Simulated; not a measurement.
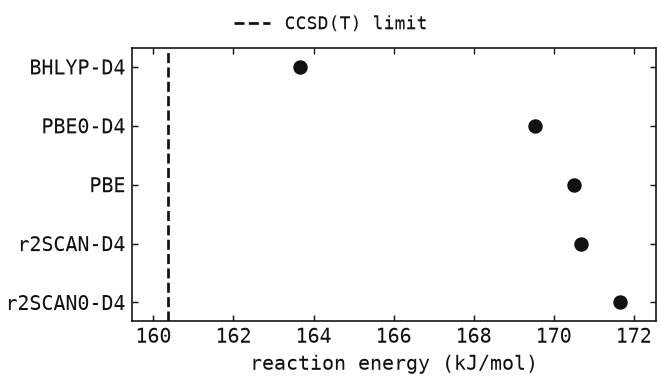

Electronic reaction energy of B₂SnH₅F ([BH2][SnH2][BH]F) + BNH₃Cl (NBCl) → BSnNH₆ ([BH2][SnH2][NH2]) + B₂H₂ClF (FBBCl) (SMILES in brackets) at several levels (functionals in def2-TZVPP unless a basis is named), isolated molecules at PBE0-D4 triple-zeta geometries, minima by their frequencies, no zero-point or thermal terms. The line is frozen-core CCSD(T) at the basis limit (MP2 extrapolated from triple and quadruple zeta, plus CCSD(T) less MP2 in a smaller set). No dispersion term is added to PBE. Core potentials past Kr.

What do zero-point energy and temperature add?

Answer. Zero-point change −6.9 kJ/mol; at 298.15 K and 1 bar the CCSD(T) limit plus thermal terms gives an enthalpy of reaction of 154.5 and a free energy of 153.1 kJ/mol (harmonic PBE0-D4 modes, ideal gas).

What range do the values span, the line included?

Answer. From 160.4 kJ/mol (CCSD(T) limit) to 171.7 kJ/mol (r2SCAN0-D4).

Caveats: outer-core shells are correlated without core-valence functions, which makes the correlated values less sure; spin-orbit coupling is left out, and with Sn it can shift these values; one conformer of each flexible molecule.
